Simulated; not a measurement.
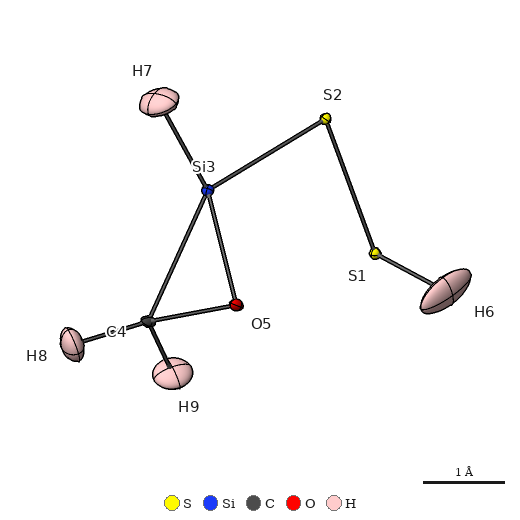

Displacement ellipsoids at the 50 % level, from the internal vibrations of the free molecule (harmonic, no overall translation or rotation; no half-axis is drawn under 0.075 Å). Vibrations computed with RKS PBE0-D4/def2-TZVP. Temperature: 0 K (zero-point motion alone).

List U_eq and the three principal root-mean-square amplitudes for each kind of atom.

| atom | U_eq (Å²) | rms amplitudes (Å) |
| --- | --- | --- |
| S1 | 0.0013 | 0.023, 0.029, 0.052 |
| S2 | 0.0011 | 0.024, 0.033, 0.038 |
| Si3 | 0.0011 | 0.024, 0.035, 0.037 |
| C4 | 0.0029 | 0.035, 0.049, 0.071 |
| O5 | 0.0029 | 0.029, 0.042, 0.078 |
| H6 | 0.0336 | 0.083, 0.144, 0.270 |
| H7 | 0.0215 | 0.091, 0.148, 0.185 |
| H8 | 0.0169 | 0.090, 0.138, 0.154 |
| H9 | 0.0193 | 0.085, 0.157, 0.162 |

Run time: the PBE0-D4/def2-TZVP vibrational analysis behind this (9 atoms in its input) needed 2.8 min (wall time) on 4 threads (processor not recorded). The program was a development build.
